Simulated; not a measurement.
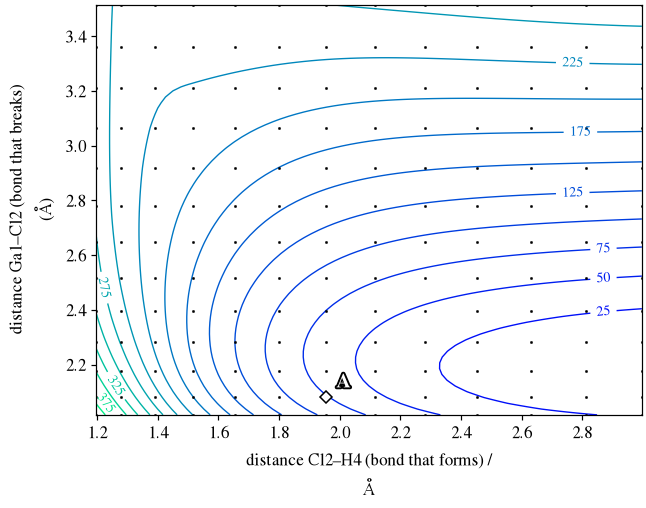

The reacting system CH4ClGaO (fragments CH₄ClGaO where the first distance is long, CH₃GaO + ClH where the second is long). The first coordinate is: distance Cl2–H4 (bond that forms); the second: distance Ga1–Cl2 (bond that breaks). Relaxed at each point: all other coordinates. The grid has 13 × 13 points. Points are written as (first, second). All energies are given in kJ/mol relative to the lowest grid point. The reference is spin-restricted, so regions where a bond is pulled apart into radicals lie too high. Level of theory: RKS PBE-D4/def2-SVP.

In the figure: contour lines labelled in kJ/mol, dots at the grid points, the point A. Between grid points the surface is interpolated.

### Is A at rest? If not, where is it pushed?

A, at (1.954 Å, 2.083 Å), is not a stationary point. The computed force is 167 kJ/mol for each Å towards larger values of the first coordinate and 210 kJ/mol for each Å towards larger values of the second coordinate.

Run time: the run behind this (8 atoms in its input) took 18 min of wall time on one thread of Intel Xeon 6975P-C (Granite Rapids). The host was shared, so the time is rough. The program was a development build.
